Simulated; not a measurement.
The crystal is MoSSe/MoSSe (bilayer of trigonal-prismatic sheets).

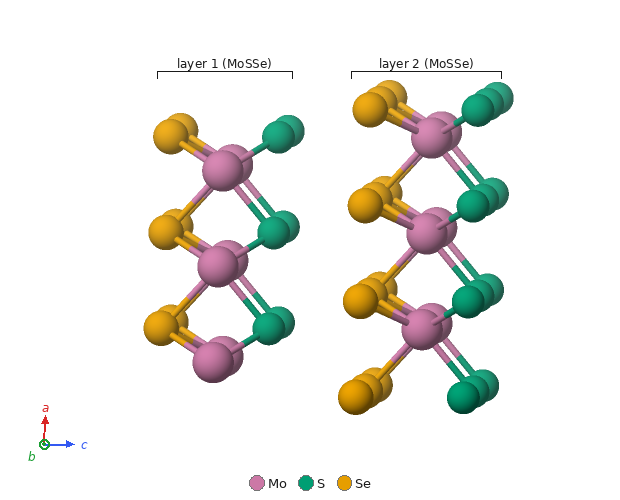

The structure (molybdenum pink, sulfur teal, selenium orange). Bonds to atoms that aren't drawn are left out. 3×2×1 cells are drawn. Some periodic images of atoms are drawn too.

The cell holds 6 atoms: 2 Mo, 2 S and 2 Se. Cell: a = 3.217 Å, b = 3.217 Å, c = 42.000 Å, α = 90.0°, β = 90.0°, γ = 120.0°. Regions: layer 1 (MoSSe), 3 atoms (1 Mo, 1 S and 1 Se); layer 2 (MoSSe), 3 atoms (1 Mo, 1 S and 1 Se). Vacuum lies along c.

```xyz
6
Lattice="3.2168 0.0000 0.0000 -1.6084 2.7858 0.0000 0.0000 0.0000 42.0000" Properties=species:S:1:pos:R:3
Mo    0.0000    1.8572   18.0164
S     1.6084    0.9286   19.5466
Se    1.6084    0.9286   16.3074
Mo    1.6084    0.9286   24.1596
S     0.0000    0.0000   25.6926
Se    0.0000    0.0000   22.4528
```

The structure was relaxed with PBE-D3(BJ). The runs that relaxed it are not among those shown.

Gaps computed with an electronic-structure code without a self-energy: PBE 0.87 eV.

**Question.** Estimate the G0W0@PBE gap with 6×6×1 mesh, 555 empty bands, screening to 75 eV, PAW set soft_1 files.

About 1.36 eV: on its mesh the run moves the gap from 0.87 eV by +0.50 eV. A band edge moves to another state on the way. Bands and cutoff are finite, so the gap is not at the basis limit. The miss can reach some tenths of an eV and take either sign; the mesh is an error of its own. The mesh in the plane is coarse for a sheet; gap and any exciton binding can still move on denser ones. The many-body steps are scalar-relativistic: spin-orbit coupling is not in them.

What the underlying runs cost (PBE, MoSeS, 6 atoms, cutoff 420 eV), all on 4 threads of Intel Xeon Platinum 8375C at 2.90GHz (Ice Lake), shared host:

| run | k-mesh | empty bands | screening cutoff | frequencies | wall time |
| --- | --- | --- | --- | --- | --- |
| SCF and bands | 9×9×1 | – | – | – | 15 s |
| G0W0 | 6×6×1 | 555 | 75 eV | contour deformation | 7.8 min |

[Paths, hosts, dates, memory and timing lines, banners, echoed tables and standing remarks are left out of the program output.]

[Logs are printed without paths, hosts, clocks, repeated set-up lines and the standing remarks that a program may print on its own settings, such as how far it seeks lower states.]

[Runs of the session that timed out or met a known fault of the program may be left out.]

[Cells called generated may have been cut or substituted from an entry of the Crystallography Open Database or the Materials Project.]

[Hosts, paths, dates, database ids (printed as entryN), source tags and the programs' standing remarks are cut or masked in the printed files.]
